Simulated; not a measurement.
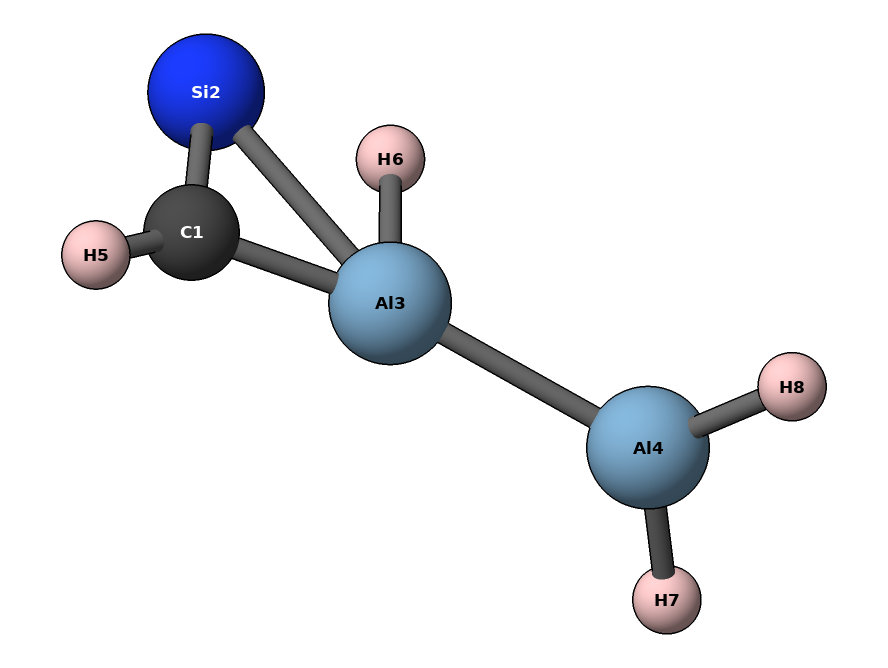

The questions are on Mulliken charges. Computed geometry: PBE-D4/def2-SVP optimisation. No frequency run is at hand to confirm it as a minimum. Level of theory: RKS PBE-D4/def2-SVP.

List the Mulliken charges.

```csv
atom,value (e)
C1,−0.34
Si2,0.12
Al3,0.17
Al4,0.32
H5,0.06
H6,−0.11
H7,−0.11
H8,−0.11
```

Mulliken values depend strongly on the basis set and can even reverse the polarity of a bond.

Time and hardware: the run behind this (8 atoms in its input) took 15 s on 2 threads of AMD EPYC 7R13. The host was shared, and the program was a development build.
